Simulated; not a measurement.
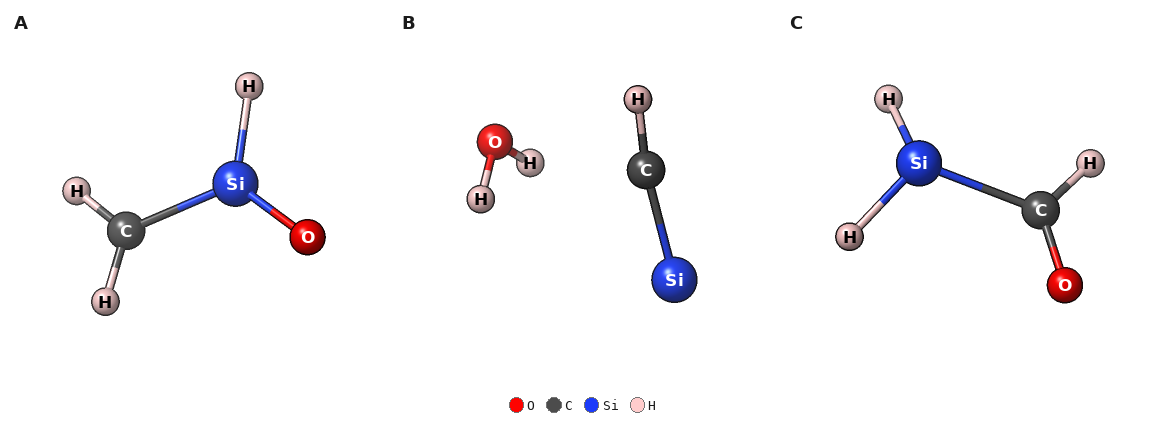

3 stationary structures of one formula. The species is neutral and a spin doublet. Geometries: PBE-D4/def2-SVP. Electronic energies: PBE-D4/def2-SVP, without zero-point energy. No frequency run is at hand to confirm each as a minimum.

Question: Which is lowest in energy, and by how much?

Answer: A is lowest (Cs); C lies 0.335 eV above it (C1), B lies 2.459 eV above it (Cs).

Time and hardware: 3 timed runs behind this (inputs of 6 atoms) took 8.5 to 34 s of wall time each, on 2 threads of Arm Neoverse V1. The hosts were shared, so the times are rough. The program was a development build.
